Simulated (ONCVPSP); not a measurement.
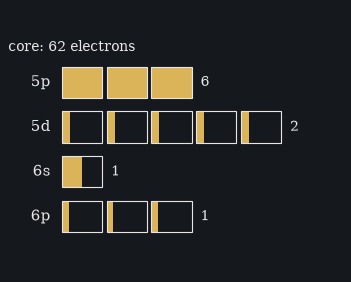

Fig. 1: The valence shells of the reference configuration: a box for each of the 2l + 1 orbitals, shaded by the share of the shell that is filled, with the electron count at the right.

**Run report: Hf, pseudopotential generation**

- system: hafnium (Hf, Z = 72), core [Kr] 4d10 4f14 5s2, reference valence 5p6 5d2 6s1 6p1, valence charge 10.
- method: ONCV potential, PBE, scalar-relativistic, made with ONCVPSP 4.0.1

## Input
```
# ATOM AND REFERENCE CONFIGURATION
# atsym  z   nc   nv     iexc    psfile
  Hf 72.00   11    4        4      upf
#
#   n    l    f
    1    0    2.00
    2    0    2.00
    2    1    6.00
    3    0    2.00
    3    1    6.00
    3    2   10.00
    4    0    2.00
    4    1    6.00
    4    2   10.00
    4    3   14.00
    5    0    2.00
    5    1    6.00
    5    2    2.00
    6    0    1.00
    6    1    1.00
#
# PSEUDOPOTENTIAL AND OPTIMIZATION
# lmax
    2
#
#   l,   rc,      ep,       ncon, nbas, qcut
    0    2.65    0.00    4    9    2.50
    1    1.85    0.00    4    9    8.80
    2    2.10    0.00    4    7    4.80
#
# LOCAL POTENTIAL
# lloc, lpopt,  rc(5),   dvloc0
    4    4    1.65    3.00
#
# VANDERBILT-KLEINMAN-BYLANDER PROJECTORs
# l, nproj, debl
    0    2    1.70
    1    2    1.70
    2    2    2.60
#
# MODEL CORE CHARGE
# icmod, fcfact, rcfact
    3    4.75    1.40
#
# LOG DERIVATIVE ANALYSIS
# epsh1, epsh2, depsh
   -3.00    5.00    0.02
#
# OUTPUT GRID
# rlmax, drl
    6.00    0.01
#
# TEST CONFIGURATIONS
# ncnf
    4
# nvcnf
#   n    l    f
    4
    5    1    6.00
    5    2    2.00
    6    0    2.00
    6    1    0.00
#
    4
    5    1    6.00
    5    2    2.00
    6    0    1.00
    6    1    0.00
#
    4
    5    1    6.00
    5    2    2.00
    6    0    0.00
    6    1    0.00
#
    4
    5    1    6.00
    5    2    3.00
    6    0    0.00
    6    1    0.00
#
```

Launched with:
```bash
oncvpsp.x < Hf.dat > Hf.out
```

## The program's output (extracts)
```
ONCVPSP  (Optimized Norm-Conservinng Vanderbilt PSeudopotential)
scalar-relativistic version 4.0.1

#   n    l    f        energy (Ha)
    1    0    2.00    -2.3993602E+03
    2    0    2.00    -4.1037662E+02
    2    1    6.00    -3.6031168E+02
    3    0    2.00    -9.3547331E+01
    3    1    6.00    -7.8593140E+01
    3    2   10.00    -6.0905373E+01
    4    0    2.00    -1.8889813E+01
    4    1    6.00    -1.3984830E+01
    4    2   10.00    -7.6489119E+00
    4    3   14.00    -6.7251721E-01
    5    0    2.00    -2.5168956E+00
    5    1    6.00    -1.3612495E+00
    5    2    2.00    -1.4252687E-01
    6    0    1.00    -2.2055727E-01
    6    1    1.00    -7.5791022E-02

Reference configufation results
  iterations    35
  all-electron total energy (Ha)   -1.50780763D+04

Begin loop to  construct optimized pseudo wave functions
and semi-local pseudopoentials for all angular momenta

   Wellstate for l =  0  n =  8
     eigenvalue =   1.4794
     asymptotic potential =   1.9794
     half-point radius =  5.1393

Calculating optimized projector #   1

 for l=   0

    Fraction of norm inside rc  0.289323
    Optimizing pswf for qcut=   2.50 a_B^-1,  ecut=   3.14 Ha
    Residual kinetic energy error=  3.91D-04 Ha
 ERROR pspot:  first pseudo wave function has node,          program will stop
 ERROR pspot: try changing psp parameters for this l
```

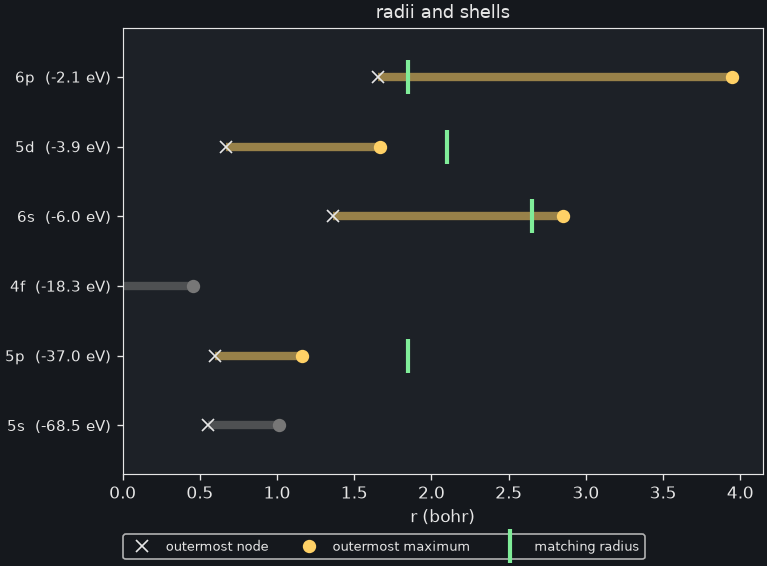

Fig. 2: Outer shells of the all-electron reference atom: each bar runs from the outermost node (or the nucleus) to the outermost maximum of u(r); the tick is the radius chosen for the pseudo-wave. Shells without a tick have no pseudo-wave of their own. Levels, nodes and maxima are from ld1.x, scalar-relativistic.

- Radii against the shells: 5p: 1.85 bohr, outside the maximum; 6s: 2.65 bohr, between node and maximum; 5d: 2.10 bohr, outside the maximum; 6p: 1.85 bohr, between node and maximum.

## Outcome

```
 quantity                      value
  outcome        ended with an error
 hardware  1 CPU thread, shared host
wall time                      0.6 s
```

## What went wrong

The generator stopped with the message “ERROR pspot: first pseudo wave function has node, program will stop”. In words: the optimised pseudo-wave of the first projector has a node, so the radial equation cannot be inverted for a potential. It was at work on the s channel when it stopped.
